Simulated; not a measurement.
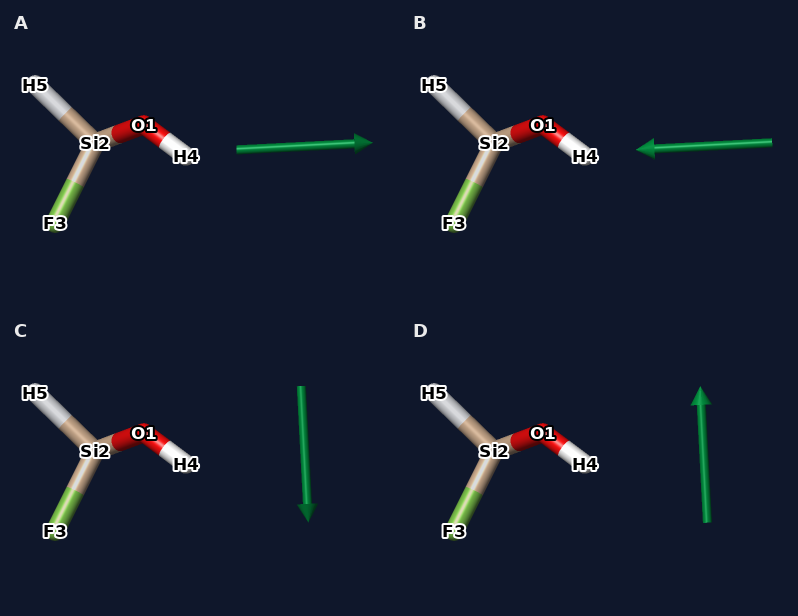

The same molecule four times, each with an arrow. The species is neutral and a spin doublet. Computed geometry: PBE0-D4/def2-TZVP optimisation. No frequency run is at hand to confirm it as a minimum. Method: UKS PBE0-D4/def2-TZVP.

Which arrow points along the dipole moment, from the negative to the positive end?

A. The dipole moment is 1.46 D; it points from the side of H5 to the side of H4 (the outermost atoms at the two ends).

Run time: the PBE0-D4/def2-TZVP run behind this (5 atoms in its input) took 19 s of wall time on 2 threads of Arm Neoverse V2. The host was shared, and the program was a development build.
